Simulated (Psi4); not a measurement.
**TPSS/6-31G(d) (spherical functions) run of CH2BCl2F (SMILES FB(Cl)CCl)**

Aim: the energy change on altering one bond length of CH2BCl2F at TPSS/6-31G* (spherical functions), from 2 runs. 

The calculation is run with Psi4 1.11.

## 1. The molecule

CH2BCl2F: 7 atoms, total charge 0, spin state singlet. As SMILES, `FB(Cl)CCl`. Geometry: relaxed at PBE0-D4/def2-TZVP. This is one conformer, not always the lowest.

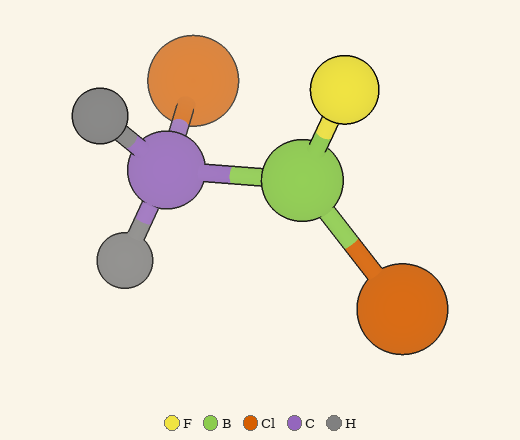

The structure, seen from a chosen angle (fluorine yellow, boron green, chlorine orange, carbon purple, hydrogen grey).

## 2. Energy and forces at TPSS/6-31G(d) (spherical functions)

calc.py

```python
import psi4

psi4.set_memory(2200000000)
psi4.set_num_threads(1)
psi4.set_output_file('psi4.out', False)

geom = psi4.geometry("""
0 1
F      2.73896905    -1.45168761     1.92506400
B      0.67066380    -1.41143644     0.54820955
Cl    -0.46959694    -4.27777303    -0.63022366
C     -0.67406531     1.16426027    -0.04006219
Cl     0.91595025     2.27485231    -2.82211699
H     -0.39608660     2.57815335     1.43033370
H     -2.67018301     0.99512978    -0.49756489
units au
symmetry c1
no_reorient
no_com
""")

options = {'puream': True, 'e_convergence': 1e-09, 'd_convergence': 1e-08, 'scf_type': 'pk', 'dft_radial_points': 99, 'dft_spherical_points': 590}
psi4.set_options(options)

E, wfn = psi4.gradient("tpss/6-31G*", return_wfn=True)
print('gradient / Eh bohr^-1')
print(E.np.round(6))
print(f'energy = {wfn.energy():.10f} Eh')
```

Started as:

```console
python calc.py
```

psi4.out (excerpt; [...] marks lines left out):

```text
[...]
  Running in c1 symmetry.
[...]
  Nuclear repulsion =  251.699498220549827
[...]
  Multiplicity = 1
[...]
  Nalpha       = 28
  Nbeta        = 28
[...]
    Number of basis functions: 82
[...]
   @RKS iter   1: -1084.35293568540146   -8.65579e-02   7.08053e-03 DIIS/ADIIS
[...]
   @RKS iter  12: -1084.52018335440494   -2.95586e-12   3.12843e-09 DIIS
[...]
    Orbital Energies [Eh]
    ---------------------
    Doubly Occupied:
       1A   -100.995831     2A   -100.993148     3A    -24.456204
       4A    -10.053023     5A     -9.251429     6A     -9.246281
       7A     -7.029235     8A     -7.027985     9A     -7.023686
      10A     -7.021381    11A     -7.016018    12A     -7.015476
      13A     -6.702774    14A     -1.160648    15A     -0.812411
      16A     -0.790561    17A     -0.640794    18A     -0.514056
      19A     -0.453542    20A     -0.443359    21A     -0.427085
      22A     -0.408438    23A     -0.391687    24A     -0.342640
      25A     -0.317815    26A     -0.299981    27A     -0.274784
      28A     -0.266349
[...]
  @RKS Final Energy: -1084.52018335440494
   => Energetics <=
    Nuclear Repulsion Energy =            251.6994982205498275
    One-Electron Energy =               -1996.9578820318220096
    Two-Electron Energy =                 738.1053905555565962
    DFT Exchange-Correlation Energy =     -77.3671900986893775
    Empirical Dispersion Energy =           0.0000000000000000
    VV10 Nonlocal Energy =                  0.0000000000000000
    Total Energy =                      -1084.5201833544049350
[...]
 Multipole Moments:
 ------------------------------------------------------------------------------------
     Multipole            Electronic (a.u.)      Nuclear  (a.u.)        Total (a.u.)
 ------------------------------------------------------------------------------------
 L = 1.  Multiply by 2.5417464519 to convert [e a0] to [Debye]
 Dipole X            :        -28.9331748           28.4813852           -0.4517896
 Dipole Y            :         43.8615219          -43.6131782            0.2483437
 Dipole Z            :         38.4464611          -37.9307716            0.5156895
 Magnitude           :                                                    0.7291941
[...]
  -Total Gradient:
     Atom            X                  Y                   Z
    ------   -----------------  -----------------  -----------------
       1       -0.012153013420     0.000394883088    -0.008052852725
       2        0.005488212149    -0.001511109037     0.002607921591
       3        0.003219835218     0.007983764953     0.003213259780
       4        0.005872829285     0.002293544953    -0.008045256544
       5       -0.006666899663    -0.005615750093     0.012294090975
       6        0.000153427124    -0.002892619640    -0.002602692870
       7        0.004117585755    -0.000620018207     0.000597842522
[...]
```

The script printed:

```text
gradient / Eh bohr^-1
[[-0.012153  0.000395 -0.008053]
 [ 0.005488 -0.001511  0.002608]
 [ 0.00322   0.007984  0.003213]
 [ 0.005873  0.002294 -0.008045]
 [-0.006667 -0.005616  0.012294]
 [ 0.000153 -0.002893 -0.002603]
 [ 0.004118 -0.00062   0.000598]]
energy = -1084.5201833544 Eh
```

Wall time 84 s (1 thread of Intel Xeon Platinum 8259CL at 2.50GHz (Skylake/Cascade Lake), shared host); peak memory 1.2 GiB.

## 3. The distorted shape, same level

calc.inp

```
memory 2200 MB

molecule {
  0 1
  F      1.766298    -0.741349     1.091332
  B      0.671798    -0.720049     0.362732
  Cl     0.068398    -2.236849    -0.260868
  C     -0.039802     0.642951     0.051432
  Cl     0.801598     1.230651    -1.420768
  H      0.107298     1.391151     0.829532
  H     -1.413000     0.526600    -0.263300
  symmetry c1
  no_reorient
  no_com
}

set puream true
set e_convergence 1e-09
set d_convergence 1e-08
set scf_type pk
set dft_radial_points 99
set dft_spherical_points 590

gradient('tpss/6-31G*')
```

Started as:

```console
psi4 -n 1 calc.inp calc.out
```

calc.out (excerpt; [...] marks lines left out):

```text
[...]
  Running in c1 symmetry.
[...]
  Nuclear repulsion =  250.303040810500875
[...]
  Multiplicity = 1
[...]
  Nalpha       = 28
  Nbeta        = 28
[...]
    Number of basis functions: 82
[...]
   @RKS iter   1: -1084.32194038864804   -1.49605e-01   6.84301e-03 DIIS/ADIIS
[...]
   @RKS iter  12: -1084.48481169588126   -5.45697e-12   5.33986e-09 DIIS
[...]
  @RKS Final Energy: -1084.48481169588126
   => Energetics <=
    Nuclear Repulsion Energy =            250.3030408105008746
    One-Electron Energy =               -1994.1520718897422739
    Two-Electron Energy =                 736.6358117310011266
    DFT Exchange-Correlation Energy =     -77.2715923476411035
    Empirical Dispersion Energy =           0.0000000000000000
    VV10 Nonlocal Energy =                  0.0000000000000000
    Total Energy =                      -1084.4848116958812625
[...]
 Multipole Moments:
 ------------------------------------------------------------------------------------
     Multipole            Electronic (a.u.)      Nuclear  (a.u.)        Total (a.u.)
 ------------------------------------------------------------------------------------
 L = 1.  Multiply by 2.5417464519 to convert [e a0] to [Debye]
 Dipole X            :        -61.7787205           61.4181589           -0.3605617
 Dipole Y            :         41.0860163          -40.8224212            0.2635950
 Dipole Z            :         30.8773200          -30.3817694            0.4955506
 Magnitude           :                                                    0.6671263
[...]
  -Total Gradient:
     Atom            X                  Y                   Z
    ------   -----------------  -----------------  -----------------
       1       -0.011738979096    -0.001081592230    -0.008249561362
       2        0.010825325257     0.001603296153     0.005205128825
       3        0.002444234105     0.007755836918     0.002969171028
       4        0.080094608810     0.007134752889     0.014853680411
       5       -0.003713049844    -0.004198804434     0.008477361722
       6        0.005623460751    -0.003691830855    -0.001037684389
       7       -0.083524602417    -0.007509620888    -0.022188829158
[...]
```

Run time: 82 s. Hardware: 1 thread of Intel Xeon Platinum 8259CL at 2.50GHz (Skylake/Cascade Lake), shared host; peak memory 1.2 GiB.

## 4. Outcome

At TPSS/6-31G* (spherical functions):

| quantity | value |
| --- | --- |
| first shape: total energy | -1084.52018 Eh |
| first shape: dipole moment | 1.85 D |
| first shape: HOMO energy | -7.25 eV |
| first shape: LUMO energy | -1.98 eV |
| first shape: HOMO–LUMO gap | 5.27 eV |
| first shape: largest force on an atom | 0.775 eV/Å |
| distorted shape: total energy | -1084.48481 Eh |
| distorted shape: dipole moment | 1.70 D |
| distorted shape: HOMO energy | -7.28 eV |
| distorted shape: LUMO energy | -2.01 eV |
| distorted shape: HOMO–LUMO gap | 5.28 eV |
| distorted shape: largest force on an atom | 4.461 eV/Å |
| energy change with the C4–H7 bond stretched from 1.087 to 1.414 Å | 0.963 eV |

**Reading.** With the C4–H7 bond stretched from 1.087 to 1.414 Å the energy rises by 0.96 eV (92.9 kJ/mol). The first shape isn't relaxed at this level, so the change isn't measured from a minimum. The largest force (first shape) is 0.77 eV/Å: the shape isn't a stationary point for this species at this level.
